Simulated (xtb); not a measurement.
Frequency calculation of C₂H₉NSi₂ (part 1 of 2)

The run: frequency calculation of C₂H₉NSi₂. Method and program: GFN1-xTB (xtb 6.7.1).

The geometry was optimised with GFN1-xTB.

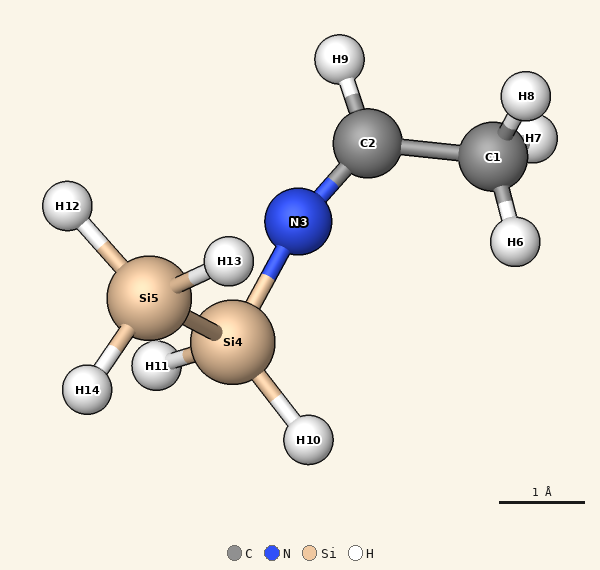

Figure 1. The structure as given in the input (ball-and-stick view, seen at a tilt; atoms are numbered from 1 in the order of the input). Bond lengths as drawn: C–C 1.50 Å, C–H 1.09 to 1.10 Å, C–N 1.26 Å, H–Si 1.46 to 1.47 Å, N–Si 1.69 Å and Si–Si 2.32 Å.

Results in brief

| quantity | value |
| --- | --- |
| outcome | converged |
| electrons treated | 30 |
| total energy | −15.987417 hartree |
| dispersion energy | −0.005105 hartree |
| basis functions | 50 |
| HOMO | −11.04 eV |
| LUMO | −8.12 eV |
| zero-point energy | 0.096597 hartree |
| dipole moment | 2.81 D |
| wavenumbers, lowest and highest | 41 and 3086 cm⁻¹ |
| hardware | 1 thread of Intel Xeon @ 2.70GHz, 189 GiB of memory available, shared host |
| wall time | 1.4 s |
| peak memory | 0.071 GiB |

Settings chosen away from the usual ones: method = gfn1-xtb; task = frequencies; x = {"hess_step": 0.002}; geo = {"prev": "A"}.

Input (struc.tmol)
```
$coord
     -3.483162090171      2.686850398515      2.073690962858  c
     -3.043781868935      0.129087191573      0.937625411256  c
     -1.339324493567     -0.332062674619     -0.666298534282  n
      1.197065910905     -0.246949409966     -2.619897401920  si
      4.301016659648     -2.499786409439     -0.482125826176  si
     -2.146521007701      4.064630818719      1.330442780782  h
     -5.407186743959      3.304753046746      1.663355832157  h
     -3.286422703337      2.576395906531      4.123363506672  h
     -4.330760948850     -1.352004555864      1.599426397361  h
      1.951142223676      2.322152153724     -3.329432869933  h
      0.254735081600     -1.370618358191     -4.950496631421  h
      3.638044043346     -5.126694695281      0.075343380589  h
      4.946169158595     -1.459511075093      1.999519212467  h
      6.749005676011     -2.696280131877     -1.754497323148  h
$end
```

File .CHRG
```
0
```

File .UHF
```
0
```

File xcontrol
```
$hess
   step=0.002
$end
```

Launched with:
```bash
xtb struc.tmol --hess -I xcontrol --gfn 1 --parallel 1 | tee run.log
```

The program's output
```
* xtb version 6.7.1
   ID    Z sym.   atoms
    1    6 c      1, 2
    2    7 n      3
    3   14 si     4, 5
    4    1 h      6-14

           -------------------------------------------------
          |                Calculation Setup                |
           -------------------------------------------------

          program call               : xtb struc.tmol --hess -I xcontrol --gfn 1 --parallel 1
          coordinate file            : struc.tmol
          omp threads                :                     1

           -------------------------------------------------
          |                 G F N 1 - x T B                 |
           -------------------------------------------------

      * Hamiltonian:
        H0-scaling (s, p, d)           1.850000    2.250000    2.000000
        zeta-weighting                 0.000000
      * Dispersion:
        s8                             2.400000
        a1                             0.630000
        a2                             5.000000
        s9                             0.000000
      * Repulsion:
        kExp                           1.500000
        rExp                           1.000000
      * Coulomb:
        alpha                          2.000000
        third order                    atomic
        anisotropic                    false
      * Halogen bond correction:
        rad-scale                      1.300000
        damping                        0.440000

          ...................................................
          :                      SETUP                      :
          :.................................................:
          :  # basis functions                  50          :
          :  # atomic orbitals                  48          :
          :  # shells                           30          :
          :  # electrons                        30          :
          :  # halogen bonds                     0          :
          :  max. iterations                   250          :
          :  Hamiltonian                  GFN1-xTB          :
          :  restarted?                      false          :
          :  GBSA solvation                  false          :
          :  PC potential                    false          :
          :  electronic temp.          300.0000000     K    :
          :  accuracy                    1.0000000          :
          :  -> integral cutoff          0.2500000E+02      :
          :  -> integral neglect         0.1000000E-07      :
          :  -> SCF convergence          0.1000000E-05 Eh   :
          :  -> wf. convergence          0.2000000E-04 e    :
          :  Broyden damping             0.4000000          :
          :  net charge                          0          :
          :  unpaired electrons                  0          :
          ...................................................

 iter      E             dE          RMSdq      gap      omega  full diag
   1    -16.1034903 -0.161035E+02  0.680E+00    3.13       0.0  T
   2    -16.1724508 -0.689605E-01  0.408E+00    2.79       1.0  T
   3    -16.1673733  0.507747E-02  0.123E+00    3.19       1.0  T
   4    -16.1783721 -0.109988E-01  0.274E-01    2.85       1.0  T
   5    -16.1789092 -0.537110E-03  0.470E-02    2.92       1.0  T
   6    -16.1789276 -0.183935E-04  0.108E-02    2.91       2.5  T
   7    -16.1789283 -0.728517E-06  0.433E-03    2.91       6.2  T
   8    -16.1789283 -0.177782E-07  0.978E-04    2.91      27.3  T
   9    -16.1789284 -0.130763E-08  0.118E-04    2.91     226.3  T
  10    -16.1789284 -0.503846E-10  0.395E-05    2.91     675.9  T

   *** convergence criteria satisfied after 10 iterations ***

         #    Occupation            Energy/Eh            Energy/eV
      -------------------------------------------------------------
         1        2.0000           -0.7550651             -20.5464
       ...           ...                  ...                  ...
         9        2.0000           -0.5053907             -13.7524
        10        2.0000           -0.4869444             -13.2504
        11        2.0000           -0.4689246             -12.7601
        12        2.0000           -0.4683578             -12.7447
        13        2.0000           -0.4617533             -12.5649
        14        2.0000           -0.4147753             -11.2866
        15        2.0000           -0.4055679             -11.0361 (HOMO)
        16                         -0.2985840              -8.1249 (LUMO)
        17                         -0.2439549              -6.6384
        18                         -0.2361641              -6.4264
        19                         -0.1823015              -4.9607
        20                         -0.1710901              -4.6556
       ...                                ...                  ...
        48                          1.6350450              44.4918
      -------------------------------------------------------------
                  HL-Gap            0.1069839 Eh            2.9112 eV
             Fermi-level           -0.3520760 Eh           -9.5805 eV

 SCC (total)                   0 d,  0 h,  0 min,  0.017 sec
 SCC setup                      ...        0 min,  0.000 sec (  0.674%)
 Dispersion                     ...        0 min,  0.000 sec (  1.268%)
 classical contributions        ...        0 min,  0.000 sec (  0.119%)
 integral evaluation            ...        0 min,  0.004 sec ( 24.885%)
 iterations                     ...        0 min,  0.004 sec ( 25.245%)
 molecular gradient             ...        0 min,  0.008 sec ( 46.474%)
 printout                       ...        0 min,  0.000 sec (  1.280%)

         :::::::::::::::::::::::::::::::::::::::::::::::::::::
         ::                     SUMMARY                     ::
         :::::::::::::::::::::::::::::::::::::::::::::::::::::
         :: total energy             -15.987416713049 Eh    ::
         :: gradient norm              0.000055777028 Eh/a0 ::
         :: HOMO-LUMO gap              2.911178925806 eV    ::
         ::.................................................::
         :: SCC energy               -16.178928351091 Eh    ::
         :: -> electrostatic           0.022186106994 Eh    ::
         :: repulsion energy           0.196616795499 Eh    ::
         :: dispersion energy         -0.005105157456 Eh    ::
         :: halogen bond corr.         0.000000000000 Eh    ::
         :: add. restraining           0.000000000000 Eh    ::
         :: total charge               0.000000000000 e     ::
         :::::::::::::::::::::::::::::::::::::::::::::::::::::

           -------------------------------------------------
          |                Numerical Hessian                |
           -------------------------------------------------
step length          :   0.00200
SCC accuracy         :   0.30000
Hessian scale factor :   1.00000
frozen atoms in %    :   0.00000    0
RMS gradient         :   0.00006
estimated CPU  time      0.02 min

writing file <hessian>.

 projected vibrational frequencies (cm⁻¹)
eigval :       -0.00    -0.00    -0.00    -0.00     0.00     0.00
eigval :       40.54    57.52    84.94   104.94   127.34   250.88
eigval :      309.97   424.03   481.74   483.79   517.45   606.02
eigval :      683.68   721.17   743.21   835.01   874.19   876.93
eigval :      908.18   971.29  1004.19  1102.95  1336.11  1359.63
eigval :     1441.70  1448.16  1734.10  2114.26  2145.31  2148.54
eigval :     2152.77  2175.12  2969.05  3021.63  3058.75  3086.12
           -------------------------------------------------
          |                Property Printout                |
           -------------------------------------------------

    * Orbital Energies and Occupations
```
